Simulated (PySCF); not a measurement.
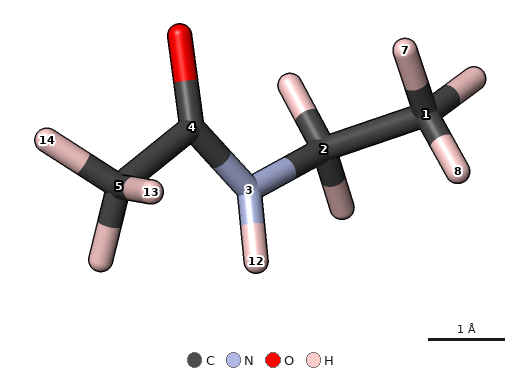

Starting structure of C$_{4}$H$_{9}$NO. The picture is a stick view, seen at a tilt.

The start comes from MMFF94s. Its atoms were then displaced at random by about 0.03 Å.

All numbers below come from PBE0-D3(BJ)/def2-SVP geometry optimisation, gas phase in PySCF.

```xyz
15

C     2.0871   -0.2073    0.7396
C     1.2710    0.4023   -0.4881
N    -0.1095   -0.1364   -0.6071
C    -1.0152    0.4375    0.0747
C    -2.4225   -0.3147   -0.1688
O    -1.0392    1.4240    0.8109
H     1.5408    0.1277    1.6578
H     2.1395   -1.2064    0.6676
H     3.0358    0.2910    0.8277
H     1.2230    1.5009   -0.3967
H     1.7915    0.1372   -1.3739
H    -0.1766   -0.9530   -1.1259
H    -2.5713   -1.0967    0.5388
H    -3.2983    0.4017    0.0460
H    -2.4889   -0.7113   -1.1585
```

Q: What does the optimiser find from here?

A: Over 11 geometry steps the energy falls by 25.4 kcal/mol. The atom that moves furthest after the best rigid fit is H13 (0.21 Å). By element the largest moves are H 0.21 Å, C 0.12 Å, O 0.12 Å, N 0.07 Å. Near-neighbour distances that change, for instance: C4–C5 1.614 → 1.513 Å, C1–H8 1.003 → 1.102 Å, N3–C4 1.271 → 1.362 Å, C1–C2 1.595 → 1.521 Å. Among the angles between lasting bonds that change: N3–C4–O6 134.2° → 122.5°, C4–N3–H12 128.2° → 118.9°, H8–C1–H9 114.9° → 107.9°.

The structure at the end:

```xyz
15

C     2.0568   -0.1921    0.7108
C     1.2791    0.4335   -0.4368
N    -0.0505   -0.1081   -0.5932
C    -1.1267    0.4473    0.0300
C    -2.4304   -0.2988   -0.1486
O    -1.0431    1.4593    0.6983
H     1.5424   -0.0054    1.6651
H     2.1607   -1.2813    0.5817
H     3.0677    0.2387    0.7782
H     1.1559    1.5117   -0.2586
H     1.8222    0.3139   -1.3883
H    -0.1681   -0.9831   -1.0853
H    -2.5821   -0.9702    0.7110
H    -3.2512    0.4292   -0.1504
H    -2.4655   -0.8981   -1.0700
```

After the run, drawn alike:

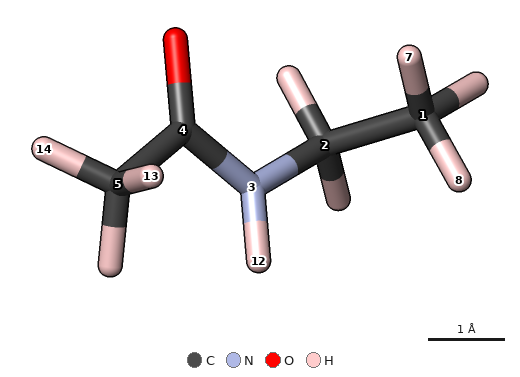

The PBE0-D3(BJ)/def2-SVP geometry optimisation behind this (15 atoms in its input) took 65 s of wall time on one thread of Arm Neoverse V2, with a peak memory of 0.53 GiB. The host was shared with other jobs.
